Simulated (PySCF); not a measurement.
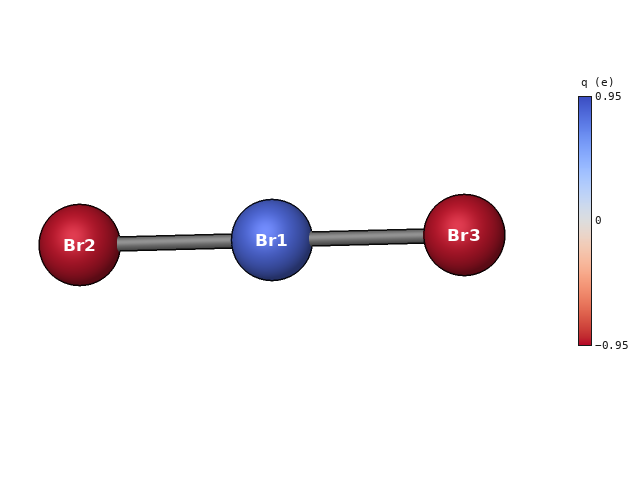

Atoms are coloured by their atomic polar tensor charges. Charge −1, singlet. The computed structure is the end point of a PBE0/def2-TZVPD optimisation. Method: RKS-based PBE0, Br def2-TZVPD; non-relativistic; density fitting (PySCF 2.14.0).

List the atomic polar tensor charges.

| atom | value (e) |
| --- | --- |
| Br1 | 0.84 |
| Br2 | −0.92 |
| Br3 | −0.92 |

The PySCF run behind this (3 atoms in its input) took 2.2 min of wall time on 2 threads (processor not recorded).
